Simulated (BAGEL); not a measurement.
# B3N3H6 (borazine): a chain of runs

Wanted: the energy (HF/6-31G*), then a single-point energy (NEVPT2(2,2)/6-31G*) of B3N3H6 (borazine). 

Program for the calculation: BAGEL 1.2.2.

1 further run of the same task is left out (set aside as unsound or not needed).

### 1 Starting point

B3N3H6: 12 atoms, total charge 0, spin state singlet. SMILES: `B1NBNBN1`. One bond was lengthened or shortened from a relaxed shape.

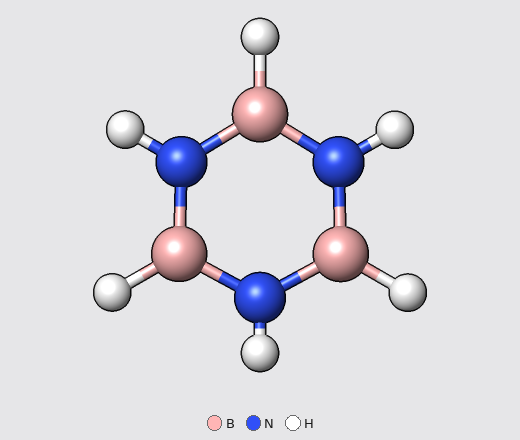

Viewed from a chosen angle; boron pink, nitrogen blue, hydrogen white.

### 2 The energy at HF/6-31G(d) (density fitting with svp-jkfit, spherical functions) (run 1)

Input file hf.json:

```json
{ "bagel": [

{
  "title": "molecule",
  "basis": "6-31gs.json",
  "df_basis": "svp-jkfit",
  "angstrom": "false",
  "geometry": [
    { "atom": "B", "xyz": [ -1.62083699, -2.35863521,  0.34999429 ] },
    { "atom": "N", "xyz": [  0.74088602, -1.85481532,  1.53987924 ] },
    { "atom": "B", "xyz": [  2.14107860,  0.40382313,  1.10934293 ] },
    { "atom": "N", "xyz": [  1.08252961,  2.19877949, -0.59503885 ] },
    { "atom": "B", "xyz": [ -1.26921565,  1.81359662, -1.84737925 ] },
    { "atom": "N", "xyz": [ -2.57242748, -0.48516073, -1.33280683 ] },
    { "atom": "H", "xyz": [ -2.75711042, -4.27432617,  0.74715803 ] },
    { "atom": "H", "xyz": [  1.45081833, -3.15046825,  2.73615146 ] },
    { "atom": "H", "xyz": [  4.12236195,  0.77745978,  2.13582327 ] },
    { "atom": "H", "xyz": [  2.03731373,  3.80835372, -0.92884007 ] },
    { "atom": "H", "xyz": [ -2.11409331,  3.35551865, -3.27121230 ] },
    { "atom": "H", "xyz": [ -3.98747330, -0.75203541, -2.06599978 ] }
  ]
},
{ "title": "hf", "charge": 0 },
{ "title": "print", "file": "orbitals.molden", "orbitals": "true" }

]}
```

The basis set 6-31G* is read from a file made from the Basis Set Exchange's data (not shown).

On the command line:

```
BAGEL_NUM_THREADS=1 BAGEL hf.json > hf.out
```

Log:

```text
* using 1 threads per process

  ===============================================================
  ===============================================================

  *** Geometry ***

  { "atom" : "B", "xyz" : [     -1.620837,     -2.358635,      0.349994 ] },
  { "atom" : "N", "xyz" : [      0.740886,     -1.854815,      1.539879 ] },
  { "atom" : "B", "xyz" : [      2.141079,      0.403823,      1.109343 ] },
  { "atom" : "N", "xyz" : [      1.082530,      2.198779,     -0.595039 ] },
  { "atom" : "B", "xyz" : [     -1.269216,      1.813597,     -1.847379 ] },
  { "atom" : "N", "xyz" : [     -2.572427,     -0.485161,     -1.332807 ] },
  { "atom" : "H", "xyz" : [     -2.757110,     -4.274326,      0.747158 ] },
  { "atom" : "H", "xyz" : [      1.450818,     -3.150468,      2.736151 ] },
  { "atom" : "H", "xyz" : [      4.122362,      0.777460,      2.135823 ] },
  { "atom" : "H", "xyz" : [      2.037314,      3.808354,     -0.928840 ] },
  { "atom" : "H", "xyz" : [     -2.114093,      3.355519,     -3.271212 ] },
  { "atom" : "H", "xyz" : [     -3.987473,     -0.752035,     -2.066000 ] },

  Number of auxiliary basis functions:      564

  Since a DF basis is specified, we compute 2- and 3-index integrals:
    o Being stored without compression. Storage requirement is 0.042 GB

  Number of basis functions:       96
  Number of electrons      :       42

    * METHOD: MOLECULE                             0.26

  *** RHF ***

  === Nuclear Repulsion ===
   199.4395506121

      * DIIS with orbital gradients will be used.

  === RHF iteration (6-31gs.json) ===
      0       -240.76060878          0.02302907           0.07
      1       -241.03239951          0.01274761           0.06
      2       -241.12074211          0.00161693           0.06
      3       -241.12291968          0.00017372           0.06
      4       -241.12294154          0.00007740           0.06
      5       -241.12294535          0.00001109           0.06
      6       -241.12294552          0.00000360           0.06
      7       -241.12294555          0.00000112           0.09
      8       -241.12294555          0.00000034           0.07
      9       -241.12294555          0.00000009           0.06
     10       -241.12294555          0.00000004           0.06
     11       -241.12294555          0.00000001           0.07
    * SCF iteration converged.

    * Permanent dipole moment:
           (   -0.039894,    -0.007552,    -0.020637) a.u.

    * METHOD: HF                                   0.98

    * METHOD: PRINT                                0.01

  ===============================================================
```

Wall time 1.6 s (1 thread of Intel Xeon 6975P-C (Granite Rapids), shared host); peak memory 0.16 GiB.

### 3 A single-point energy at NEVPT2(2,2)/6-31G(d) (density fitting with svp-jkfit, spherical functions) (run 2)

Input file calc.json:

```json
{ "bagel": [

{
  "title": "molecule",
  "basis": "6-31gs.json",
  "df_basis": "svp-jkfit",
  "geometry": [
    { "atom": "B", "xyz": [    -1.62083699,    -2.35863521,     0.34999429 ] },
    { "atom": "N", "xyz": [     0.74088602,    -1.85481532,     1.53987924 ] },
    { "atom": "B", "xyz": [     2.14107860,     0.40382313,     1.10934293 ] },
    { "atom": "N", "xyz": [     1.08252961,     2.19877949,    -0.59503885 ] },
    { "atom": "B", "xyz": [    -1.26921565,     1.81359662,    -1.84737925 ] },
    { "atom": "N", "xyz": [    -2.57242748,    -0.48516073,    -1.33280683 ] },
    { "atom": "H", "xyz": [    -2.75711042,    -4.27432617,     0.74715803 ] },
    { "atom": "H", "xyz": [     1.45081833,    -3.15046825,     2.73615146 ] },
    { "atom": "H", "xyz": [     4.12236195,     0.77745978,     2.13582327 ] },
    { "atom": "H", "xyz": [     2.03731373,     3.80835372,    -0.92884007 ] },
    { "atom": "H", "xyz": [    -2.11409331,     3.35551865,    -3.27121230 ] },
    { "atom": "H", "xyz": [    -3.98747330,    -0.75203541,    -2.06599978 ] }
  ]
},

{ "title": "hf" },

{ "title": "casscf", "nstate": 1, "nact": 2, "nclosed": 20, "active": [10, 26], "maxiter": 200, "natocc": true },

{ "title": "nevpt2", "nstate": 1, "nact": 2, "nclosed": 20, "active": [10, 26], "maxiter": 200, "natocc": true, "ncore": 6 },

{ "title": "print", "file": "orbitals.molden", "orbitals": true }

]}
```

The basis set 6-31G* is read from a file made from the Basis Set Exchange's data (not shown).

On the command line:

```
BAGEL_NUM_THREADS=1 BAGEL calc.json > calc.out
```

Log:

```text
* using 1 threads per process

  ===============================================================
  ===============================================================

  *** Geometry ***

  { "atom" : "B", "xyz" : [     -1.620837,     -2.358635,      0.349994 ] },
  { "atom" : "N", "xyz" : [      0.740886,     -1.854815,      1.539879 ] },
  { "atom" : "B", "xyz" : [      2.141079,      0.403823,      1.109343 ] },
  { "atom" : "N", "xyz" : [      1.082530,      2.198779,     -0.595039 ] },
  { "atom" : "B", "xyz" : [     -1.269216,      1.813597,     -1.847379 ] },
  { "atom" : "N", "xyz" : [     -2.572427,     -0.485161,     -1.332807 ] },
  { "atom" : "H", "xyz" : [     -2.757110,     -4.274326,      0.747158 ] },
  { "atom" : "H", "xyz" : [      1.450818,     -3.150468,      2.736151 ] },
  { "atom" : "H", "xyz" : [      4.122362,      0.777460,      2.135823 ] },
  { "atom" : "H", "xyz" : [      2.037314,      3.808354,     -0.928840 ] },
  { "atom" : "H", "xyz" : [     -2.114093,      3.355519,     -3.271212 ] },
  { "atom" : "H", "xyz" : [     -3.987473,     -0.752035,     -2.066000 ] },

  Number of auxiliary basis functions:      564

  Since a DF basis is specified, we compute 2- and 3-index integrals:
    o Being stored without compression. Storage requirement is 0.042 GB

  Number of basis functions:       96
  Number of electrons      :       42

    * METHOD: MOLECULE                             0.26

  *** RHF ***

  === Nuclear Repulsion ===
   199.4395506121

      * DIIS with orbital gradients will be used.

  === RHF iteration (6-31gs.json) ===
      0       -240.76060878          0.02302907           0.07
      1       -241.03239951          0.01274761           0.06
      2       -241.12074211          0.00161693           0.07
      3       -241.12291968          0.00017372           0.06
      4       -241.12294154          0.00007740           0.06
      5       -241.12294535          0.00001109           0.06
      6       -241.12294552          0.00000360           0.06
      7       -241.12294555          0.00000112           0.06
      8       -241.12294555          0.00000034           0.10
      9       -241.12294555          0.00000009           0.06
     10       -241.12294555          0.00000004           0.06
     11       -241.12294555          0.00000001           0.07
    * SCF iteration converged.

    * Permanent dipole moment:
           (   -0.039894,    -0.007552,    -0.020637) a.u.

    * METHOD: HF                                   0.99

  ---------------------------
      CASSCF calculation
  ---------------------------

    ==== Active orbitals : =====
         Orbital 10
         Orbital 26
    ============================

    * nstate   :      1
    * nclosed  :     20
    * nact     :      2
    * nvirt    :     74
  === CASSCF iteration (6-31gs.json) ===

    * Using the second-order algorithm

      0  0      -241.12304487     2.93e-05      0.02

      1  0      -241.12505312     3.24e-04      0.23

      2  0      -241.13553388     4.74e-04      0.27

      3  0      -241.13635323     7.07e-05      0.35

      4  0      -241.13636539     9.70e-06      0.34

      5  0      -241.13636555     1.54e-06      0.38

      6  0      -241.13636555     2.97e-07      0.35

      7  0      -241.13636555     6.85e-08      0.39

      8  0      -241.13636555     1.72e-08      0.31

      9  0      -241.13636555     4.44e-09      0.31

    * Second-order optimization converged. *

     guess   0:   closed 1.                   open ..

  === FCI iteration ===

      0  0      -241.12288399     9.70e-02      0.00
      1  0      -241.13636118     1.31e-03      0.00
      2  0 *    -241.13636555     3.81e-15      0.00

     * ci vector, state   0, <S^2> = 0.0000
       2.     0.9975960322
       .2    -0.0692975945

    * METHOD: CASSCF                               3.13

    * freezing 6 orbitals

  === DF-NEVPT2 calculation ===

    * 3-index integral transformation done
    * assembly done

      NEVPT2 correlation energy:   -0.6759423730      0.23

          (+0)     -0.6148043755
          (+0)'    -0.0220763527
          (+1)     -0.0033948601
          (+1)'    -0.0000000000
          (+2)     -0.0002138222
          (-1)     -0.0291719659
          (-1)'     0.0000000000
          (-2)     -0.0062809967

      NEVPT2 total energy:       -241.8123079254

    * METHOD: NEVPT2                               0.39

    * METHOD: PRINT                                0.01

  ===============================================================
```

It took 5.1 s on 1 thread of Intel Xeon 6975P-C (Granite Rapids), shared host; peak memory 0.16 GiB.

### 4 What came out

```
                               quantity          value
         run 1, HF/6-31G*: total energy  -241.12295 Eh
        run 1, HF/6-31G*: dipole moment         0.12 D
          run 1, HF/6-31G*: HOMO energy      -10.96 eV
          run 1, HF/6-31G*: LUMO energy        4.81 eV
        run 1, HF/6-31G*: HOMO–LUMO gap       15.77 eV
run 2, NEVPT2(2,2)/6-31G*: total energy  -241.81231 Eh
```
